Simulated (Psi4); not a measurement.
## Single-point calculation, with input and output: C2H2P (charge −1) (part 1 of 2)

The run: single-point calculation of C2H2P, charge −1, multiplicity 3, SMILES C#C[PH-]. Method and program: OMP2/def2-TZVP, UHF (Psi4 1.11).

The geometry is that of the parent species in another charge or spin state. The geometry comes from this level: GFN2-xTB.

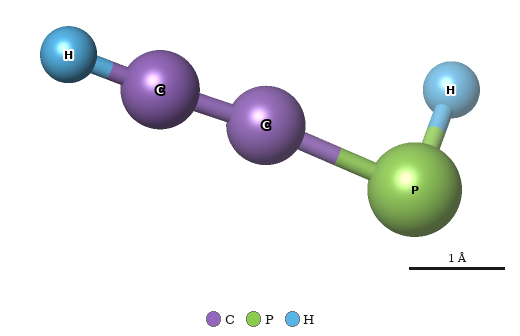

The structure as given in the input (ball-and-stick view, seen at a tilt).

Input (c2h2p.inp)
```
memory 1.6 GB

molecule geom {
  -1 3
  C     -1.110730    -0.608500    -0.001080
  C      0.025550    -0.199150     0.075260
  P      1.691230     0.230500     0.271370
  H     -2.112640    -0.917420    -0.100660
  H      1.506590     1.494580    -0.244890
  units angstrom
  symmetry c1
}

set {
  basis def2-TZVP
  reference uhf
  puream true
  e_convergence 1e-09
  d_convergence 1e-08
  scf_type pk
  num_frozen_docc 7
  maxiter 200
}

e_tot = energy('omp2')
```

Launch command:
```bash
psi4 -i c2h2p.inp -o c2h2p.out -n 1
```

Log
```
Psi4 1.11 release

   => Loading Basis Set <=

    Name: DEF2-TZVP
    Role: ORBITAL
    Keyword: BASIS

         ---------------------------------------------------------
                                   SCF
                              UHF Reference
                        1 Threads,   1525 MiB Core
         ---------------------------------------------------------

  ==> Geometry <==

    Molecular point group: c1
    Full point group: C1

    Geometry (in Angstrom), charge = -1, multiplicity = 3:

       Center              X                  Y                   Z               Mass
    ------------   -----------------  -----------------  -----------------  -----------------
         C           -1.790694957369    -0.573920391395    -0.158078563939    12.000000000000
         C           -0.654414957369    -0.164570391395    -0.081738563939    12.000000000000
         P            1.011265042631     0.265079608605     0.114371436061    30.973761998420
         H           -2.792604957369    -0.882840391395    -0.257658563939     1.007825032230
         H            0.826625042631     1.529159608605    -0.401888563939     1.007825032230

  Running in c1 symmetry.

  Rotational constants: A =      9.06615  B =      0.18206  C =      0.17848 [cm^-1]
  Rotational constants: A = 271796.27113  B =   5458.00112  C =   5350.60729 [MHz]
  Nuclear repulsion =   74.092676251280196

  Charge       = -1
  Multiplicity = 3
  Electrons    = 30
  Nalpha       = 16
  Nbeta        = 14

  ==> Algorithm <==

  SCF Algorithm Type is PK.
  DIIS enabled.
  MOM disabled.
  Fractional occupation disabled.
  Guess Type is SAD.
  Energy threshold   = 1.00e-09
  Density threshold  = 1.00e-08
  Integral threshold = 1.00e-12

  ==> Primary Basis <==

  Basis Set: DEF2-TZVP
    Blend: DEF2-TZVP
    Number of shells: 43
    Number of basis functions: 111
    Number of Cartesian functions: 126
    Spherical Harmonics?: true
    Max angular momentum: 3

  ==> Integral Setup <==

  Using in-core PK algorithm.
   Calculation information:
      Number of atoms:                   5
      Number of AO shells:              43
      Number of primitives:             79
      Number of atomic orbitals:       126
      Number of basis functions:       111

      Integral cutoff                 1.00e-12
      Number of threads:                 1

  Performing in-core PK
  Using 38644872 doubles for integral storage.
  We computed 413746 shell quartets total.
  Whereas there are 447931 unique shell quartets.

  ==> DiskJK: Disk-Based J/K Matrices <==

    J tasked:                  Yes
    K tasked:                  Yes
    wK tasked:                  No
    Memory [MiB]:             1144
    Schwarz Cutoff:          1E-12

  Minimum eigenvalue in the overlap matrix is 2.5894302273E-05.
  Reciprocal condition number of the overlap matrix is 4.3526118047E-06.
    Using symmetric orthogonalization.

  ==> Pre-Iterations <==

  SCF Guess: Superposition of Atomic Densities via on-the-fly atomic UHF (no occupation information).

   -------------------------
    Irrep   Nso     Nmo
   -------------------------
     A        111     111
   -------------------------
    Total     111     111
   -------------------------

  ==> Iterations <==

                        Total Energy        Delta E     RMS |[F,P]|

   @UHF iter SAD:  -416.65914021636183   -4.16659e+02   0.00000e+00
   @UHF iter   1:  -417.25550055585364   -5.96360e-01   5.32664e-03 ADIIS/DIIS
   @UHF iter   2:  -417.36343117122374   -1.07931e-01   3.84108e-03 ADIIS/DIIS
   @UHF iter   3:  -417.47207537067294   -1.08644e-01   5.64005e-04 ADIIS/DIIS
   @UHF iter   4:  -417.47740666636753   -5.33130e-03   2.65684e-04 ADIIS/DIIS
   @UHF iter   5:  -417.47936252975609   -1.95586e-03   1.44353e-04 ADIIS/DIIS
   @UHF iter   6:  -417.48027951251834   -9.16983e-04   9.38927e-05 DIIS
   @UHF iter   7:  -417.48070466875504   -4.25156e-04   7.13819e-05 DIIS
   @UHF iter   8:  -417.48111891854705   -4.14250e-04   5.28328e-05 DIIS
   @UHF iter   9:  -417.48157396369265   -4.55045e-04   3.46904e-05 DIIS
   @UHF iter  10:  -417.48180132818413   -2.27364e-04   2.47270e-05 DIIS
   @UHF iter  11:  -417.48190010342205   -9.87752e-05   1.89669e-05 DIIS
   @UHF iter  12:  -417.48198573223237   -8.56288e-05   1.34079e-05 DIIS
   @UHF iter  13:  -417.48204791720235   -6.21850e-05   7.42582e-06 DIIS
   @UHF iter  14:  -417.48206581529911   -1.78981e-05   3.49829e-06 DIIS
   @UHF iter  15:  -417.48206712409700   -1.30880e-06   1.81885e-06 DIIS
   @UHF iter  16:  -417.48206768256648   -5.58469e-07   9.49163e-07 DIIS
   @UHF iter  17:  -417.48206774208631   -5.95198e-08   5.04051e-07 DIIS
   @UHF iter  18:  -417.48206776493055   -2.28442e-08   3.08792e-07 DIIS
   @UHF iter  19:  -417.48206777552167   -1.05911e-08   2.06643e-07 DIIS
   @UHF iter  20:  -417.48206778174466   -6.22299e-09   1.37371e-07 DIIS
   @UHF iter  21:  -417.48206778457597   -2.83131e-09   9.40741e-08 DIIS
   @UHF iter  22:  -417.48206778544045   -8.64475e-10   7.23342e-08 DIIS
   @UHF iter  23:  -417.48206778625325   -8.12804e-10   4.69371e-08 DIIS
   @UHF iter  24:  -417.48206778662200   -3.68743e-10   3.01610e-08 DIIS
   @UHF iter  25:  -417.48206778677019   -1.48191e-10   2.27672e-08 DIIS
   @UHF iter  26:  -417.48206778689399   -1.23805e-10   1.39613e-08 DIIS
   @UHF iter  27:  -417.48206778692355   -2.95586e-11   9.48129e-09 DIIS
  Energy and wave function converged.

  ==> Post-Iterations <==

   @Spin Contamination Metric:   1.416647962E-01
   @S^2 Expected:                2.000000000E+00
   @S^2 Observed:                2.141664796E+00
   @S   Expected:                1.000000000E+00
   @S   Observed:                1.000000000E+00

    Orbital Energies [Eh]
    ---------------------

    Alpha Occupied:

       1A    -79.735950     2A    -11.006992     3A    -10.996989
       4A     -7.277396     5A     -5.182043     6A     -5.171063
       7A     -5.167064     8A     -0.823060     9A     -0.670320
      10A     -0.514310    11A     -0.364134    12A     -0.279381
      13A     -0.237540    14A     -0.194216    15A     -0.128976
      16A      0.083264

    Alpha Virtual:

      17A      0.311767    18A      0.334882    19A      0.353853
      20A      0.367518    21A      0.430886    22A      0.474253
      23A      0.517487    24A      0.527621    25A      0.531849
      26A      0.547678    27A      0.561565    28A      0.616346
      29A      0.657824    30A      0.671347    31A      0.695986
      32A      0.711169    33A      0.779365    34A      0.787201
      35A      0.853465    36A      0.888666    37A      0.944760
      38A      0.972312    39A      0.988143    40A      1.020628
      41A      1.100044    42A      1.274170    43A      1.278179
      44A      1.298490    45A      1.308843    46A      1.346860
      47A      1.366193    48A      1.551790    49A      1.563221
      50A      1.671551    51A      1.678742    52A      1.706695
      53A      1.708147    54A      1.809536    55A      1.822684
      56A      1.883270    57A      1.902846    58A      1.906504
      59A      1.914743    60A      1.919821    61A      1.975933
      62A      1.986854    63A      2.044466    64A      2.067587
      65A      2.112609    66A      2.120757    67A      2.164557
      68A      2.349835    69A      2.376357    70A      2.426486
      71A      2.490444    72A      2.519046    73A      2.650881
      74A      2.771606    75A      2.825380    76A      2.883396
      77A      3.001652    78A      3.041428    79A      3.050683
      80A      3.078801    81A      3.096510    82A      3.143749
      83A      3.201942    84A      3.318405    85A      3.408932
      86A      3.413592    87A      3.456886    88A      3.458394
      89A      3.472797    90A      3.542908    91A      3.549953
      92A      3.634426    93A      3.645587    94A      3.674508
      95A      3.716886    96A      3.985791    97A      4.195907
      98A      4.214793    99A      4.365888   100A      4.399142
     101A      4.877409   102A      5.264068   103A      5.300995
     104A      5.427619   105A      5.908426   106A      8.088156
     107A      8.216695   108A      8.683784   109A     15.947402
     110A     23.577631   111A     24.125888

    Beta Occupied:

       1A    -79.728929     2A    -11.003917     3A    -10.987974
       4A     -7.269652     5A     -5.165731     6A     -5.162258
       7A     -5.152768     8A     -0.800157     9A     -0.601121
      10A     -0.490878    11A     -0.336205    12A     -0.218909
      13A     -0.191217    14A     -0.137218

    Beta Virtual:

      15A      0.240536    16A      0.319337    17A      0.353191
      18A      0.361975    19A      0.385510    20A      0.388136
      21A      0.446336    22A      0.494190    23A      0.558479
      24A      0.563543    25A      0.566696    26A      0.594510
      27A      0.607622    28A      0.676183    29A      0.680755
      30A      0.706682    31A      0.717579    32A      0.735826
      33A      0.802837    34A      0.841091    35A      0.876551
      36A      0.910375    37A      0.964941    38A      0.991529
      39A      1.007151    40A      1.049585    41A      1.115366
      42A      1.299491    43A      1.304942    44A      1.324869
      45A      1.331088    46A      1.354887    47A      1.382343
      48A      1.569915    49A      1.581664    50A      1.695833
      51A      1.708155    52A      1.730815    53A      1.738659
      54A      1.828194    55A      1.849213    56A      1.911145
      57A      1.926007    58A      1.933079    59A      1.936312
      60A      1.953357    61A      1.991912    62A      2.010068
      63A      2.050814    64A      2.089612    65A      2.120713
      66A      2.130715    67A      2.180714    68A      2.360630
      69A      2.391687    70A      2.448469    71A      2.501563
      72A      2.543788    73A      2.663619    74A      2.778146
      75A      2.828550    76A      2.889033    77A      3.014601
      78A      3.052809    79A      3.063032    80A      3.092315
      81A      3.107909    82A      3.158260    83A      3.204138
      84A      3.331089    85A      3.417906    86A      3.430455
      87A      3.471164    88A      3.471750    89A      3.487202
      90A      3.561779    91A      3.571932    92A      3.652359
      93A      3.659667    94A      3.674071    95A      3.728080
      96A      3.985966    97A      4.206044    98A      4.224909
      99A      4.371530   100A      4.410370   101A      4.884441
     102A      5.270403   103A      5.311208   104A      5.431043
     105A      5.914444   106A      8.115053   107A      8.220822
     108A      8.690124   109A     15.957557   110A     23.586476
     111A     24.126077

    Final Occupation by Irrep:
              A
    DOCC [    14 ]
    SOCC [     2 ]
    NA   [    16 ]
    NB   [    14 ]

  @UHF Final Energy:  -417.48206778692355

   => Energetics <=

    Nuclear Repulsion Energy =             74.0926762512801957
    One-Electron Energy =                -728.2363806483215285
    Two-Electron Energy =                 236.6616366101177960
    Total Energy =                       -417.4820677869235510

  UHF NO Occupations:
  HONO-2 :   14  A 1.9599458
  HONO-1 :   15  A 1.0000000
  HONO-0 :   16  A 1.0000000
  LUNO+0 :   17  A 0.0400542
  LUNO+1 :   18  A 0.0199615
  LUNO+2 :   19  A 0.0067726
  LUNO+3 :   20  A 0.0021903

Computation Completed

Properties will be evaluated at   0.000000,   0.000000,   0.000000 [a0]

Properties computed using the SCF density matrix

 Multipole Moments:

 ------------------------------------------------------------------------------------
     Multipole            Electronic (a.u.)      Nuclear  (a.u.)        Total (a.u.)
 ------------------------------------------------------------------------------------

 L = 1.  Multiply by 2.5417464519 to convert [e a0] to [Debye]
 Dipole X            :          2.6347106           -2.7734826           -0.1387720
 Dipole Y            :         -0.3401757            0.3620123            0.0218366
 Dipole Z            :          0.6833732           -0.7235352           -0.0401620
 Magnitude           :                                                    0.1461078

 ------------------------------------------------------------------------------------

	total time  =          6 seconds =       0.10 minutes
  Constructing Basis Sets for DFOCC...

   => Loading Basis Set <=

    Name: (DEF2-TZVP AUX)
    Role: JKFIT
    Keyword: DF_BASIS_SCF

   => Loading Basis Set <=

    Name: (DEF2-TZVP AUX)
    Role: RIFIT
    Keyword: DF_BASIS_CC
```

Time and hardware: the Psi4 run behind this (5 atoms in its input) took 56 s of wall time on one thread of Intel Xeon Platinum 8275CL (Skylake/Cascade Lake). The host was shared with other jobs.
